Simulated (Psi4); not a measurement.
# [C2H4]+ (SMILES [CH2][CH2+]) at UB2PLYP/cc-pVDZ-DK (sfX2C, density fitting, density fitting for correlation, sweep point 1)

What is the energy change on altering one bond length of [C2H4]+ at UB2PLYP/cc-pVDZ-DK (sfX2C, density fitting, density fitting for correlation, sweep point 1)? 

The results are computed with Psi4 1.11.

## (1) The molecule

The species is [C2H4]+ (6 atoms), meant as a doublet with charge +1. SMILES: `[CH2][CH2+]`. Geometry: relaxed at GFN2-xTB. This is one conformer, not always the lowest.

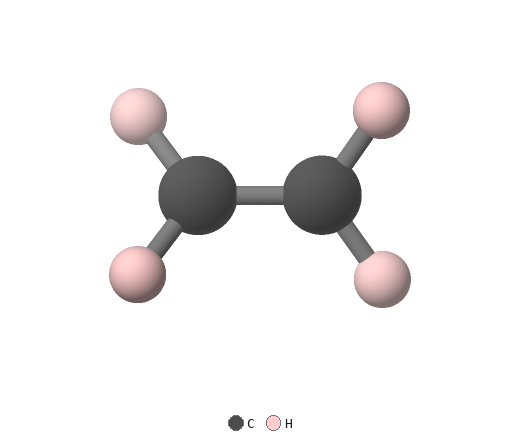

Viewed from a chosen angle; carbon dark grey, hydrogen pink.

## (2) The energy at UB2PLYP/cc-pVDZ-DK (sfX2C, density fitting, density fitting for correlation, sweep point 1)

Contents of job.inp:

```
memory 1600 MB

molecule molecule1 {
  1 2
  C     -0.161720    -0.630520    -0.058830
  C      0.161070     0.630500     0.058990
  H     -1.053630    -1.096470     0.377870
  H      0.421130    -1.380370    -0.609050
  H      0.716390     1.210870    -0.688350
  H     -0.083230     1.265990     0.919370
  units angstrom
  symmetry c1
}

set {
  basis cc-pVDZ-DK
  reference uks
  puream true
  scf_type df
  dft_radial_points 99
  dft_spherical_points 590
  num_frozen_docc 2
  maxiter 150
  relativistic x2c
}

energy('b2plyp')
print_variables()
```

Launch:

```console
$ psi4 -n 1 job.inp job.out
```

job.out:

```text
[...]
  Running in c1 symmetry.
[...]
  Nuclear repulsion =   33.435096270271131
[...]
  Multiplicity = 2
[...]
  Nalpha       = 8
  Nbeta        = 7
[...]
    Number of basis functions: 48
[...]
    WARNING: The X2C and Dirac Hamiltonians have substatially different eigenvalues!
             This is probably caused by the recontraction of the basis set.
[...]
   @DF-UKS iter   1:   -78.02081423502655   -1.87486e-01   4.55136e-03 DIIS/ADIIS
[...]
   @DF-UKS iter   8:   -78.06461439131412   -5.25682e-08   7.13167e-07 DIIS
[...]
   @S^2 Observed:                7.575259442E-01
[...]
    Orbital Energies [Eh]
    ---------------------
    Alpha Occupied:
       1A    -10.981008     2A    -10.979589     3A     -1.233243
       4A     -0.987066     5A     -0.844056     6A     -0.830578
       7A     -0.732912     8A     -0.648709
    Alpha Virtual:
       9A     -0.268008    10A     -0.095638    11A     -0.078680
      12A     -0.074486    13A      0.007677    14A      0.117898
      15A      0.193284    16A      0.219927    17A      0.256852
      18A      0.311825    19A      0.343635    20A      0.353298
      21A      0.455518    22A      0.480709    23A      0.541839
      24A      0.608473    25A      0.627687    26A      0.704835
[...]
  @DF-UKS Final Energy:   -78.06461439131412
   => Energetics <=
    Nuclear Repulsion Energy =             33.4350962702711314
    One-Electron Energy =                -165.1750193529902901
    Two-Electron Energy =                  59.4171025642341348
    DFT Exchange-Correlation Energy =      -5.7417938728291178
    Empirical Dispersion Energy =           0.0000000000000000
    VV10 Nonlocal Energy =                  0.0000000000000000
    Total Energy =                        -78.0646143913141231
[...]
 Multipole Moments:
 ------------------------------------------------------------------------------------
     Multipole            Electronic (a.u.)      Nuclear  (a.u.)        Total (a.u.)
 ------------------------------------------------------------------------------------
 L = 1.  Multiply by 2.5417464519 to convert [e a0] to [Debye]
 Dipole X            :         -0.0011076            0.0015732            0.0004656
 Dipole Y            :         -0.0000567            0.0000482           -0.0000085
 Dipole Z            :          0.0002404           -0.0003853           -0.0001449
 Magnitude           :                                                    0.0004877
[...]
```

It took 10 s on 1 thread of Intel Xeon Platinum 8375C at 2.90GHz (Ice Lake), shared host; peak memory 0.71 GiB.

## (3) The distorted shape, same level

Contents of c2h4.dat:

```
memory 1600 MB

molecule {
  1 2
  C     -0.278278    -0.480566     0.051202
  C      0.044512     0.780454     0.169022
  H     -1.170188    -0.946516     0.487902
  H      0.421130    -1.380370    -0.609050
  H      0.599832     1.360824    -0.578318
  H     -0.199788     1.415944     1.029402
  units angstrom
  symmetry c1
}

set globals {
  basis                cc-pVDZ-DK
  reference            uks
  puream               true
  scf_type             df
  dft_radial_points    99
  dft_spherical_points 590
  num_frozen_docc      2
  maxiter              150
  relativistic         x2c
}

E = energy('b2plyp')
```

Launch:

```console
$ psi4 c2h4.dat c2h4.out -n 1
```

c2h4.out:

```text
[...]
  Running in c1 symmetry.
[...]
  Nuclear repulsion =   32.782020051702048
[...]
  Multiplicity = 2
[...]
  Nalpha       = 8
  Nbeta        = 7
[...]
    Number of basis functions: 48
[...]
    WARNING: The X2C and Dirac Hamiltonians have substatially different eigenvalues!
             This is probably caused by the recontraction of the basis set.
[...]
   @DF-UKS iter   1:   -77.98911148377962   -2.36817e-01   5.01121e-03 ADIIS/DIIS
[...]
   @DF-UKS iter  11:   -78.04350789259806   -8.58408e-09   2.61299e-07 DIIS
[...]
   @S^2 Observed:                7.580757921E-01
[...]
    Orbital Energies [Eh]
    ---------------------
    Alpha Occupied:
       1A    -10.989971     2A    -10.976102     3A     -1.224709
       4A     -0.969245     5A     -0.834892     6A     -0.809850
       7A     -0.714190     8A     -0.640345
    Alpha Virtual:
       9A     -0.264646    10A     -0.130746    11A     -0.087139
      12A     -0.074114    13A      0.001939    14A      0.119298
      15A      0.192124    16A      0.225215    17A      0.258725
      18A      0.295704    19A      0.336306    20A      0.354421
      21A      0.439654    22A      0.467663    23A      0.537763
      24A      0.603213    25A      0.635760    26A      0.707214
[...]
  @DF-UKS Final Energy:   -78.04350789259806
   => Energetics <=
    Nuclear Repulsion Energy =             32.7820200517020481
    One-Electron Energy =                -163.9992621347100510
    Two-Electron Energy =                  58.8838933627553871
    DFT Exchange-Correlation Energy =      -5.7101591723454552
    Empirical Dispersion Energy =           0.0000000000000000
    VV10 Nonlocal Energy =                  0.0000000000000000
    Total Energy =                        -78.0435078925980577
[...]
 Multipole Moments:
 ------------------------------------------------------------------------------------
     Multipole            Electronic (a.u.)      Nuclear  (a.u.)        Total (a.u.)
 ------------------------------------------------------------------------------------
 L = 1.  Multiply by 2.5417464519 to convert [e a0] to [Debye]
 Dipole X            :         -0.0588997            0.0951282            0.0362285
 Dipole Y            :          0.0401357           -0.1203121           -0.0801765
 Dipole Z            :          0.0401108           -0.0887022           -0.0485915
 Magnitude           :                                                    0.1005082
[...]
```

It took 12 s on 1 thread of Intel Xeon Platinum 8375C at 2.90GHz (Ice Lake), shared host; peak memory 0.7 GiB.

## (4) Outcome

At UB2PLYP/cc-pVDZ-DK (sfX2C, density fitting, density fitting for correlation, sweep point 1), 2 core orbitals frozen:

```
                                                                 quantity         value
                                                first shape: total energy  -78.13863 Eh
    first shape: HOMO energy (SCF part's orbitals) (highest over α and β)     -17.65 eV
     first shape: LUMO energy (SCF part's orbitals) (lowest over α and β)     -10.62 eV
                                                        first shape: ⟨S²⟩         0.758
                                            distorted shape: total energy  -78.11948 Eh
distorted shape: HOMO energy (SCF part's orbitals) (highest over α and β)     -17.42 eV
 distorted shape: LUMO energy (SCF part's orbitals) (lowest over α and β)     -10.54 eV
                                                    distorted shape: ⟨S²⟩         0.758
        energy change with the C1–H4 bond stretched from 1.098 to 1.317 Å      0.521 eV
```

**Reading.** With the C1–H4 bond stretched from 1.098 to 1.317 Å the energy rises by 0.52 eV (12.0 kcal/mol). The first shape isn't relaxed at this level, so the change isn't measured from a minimum.
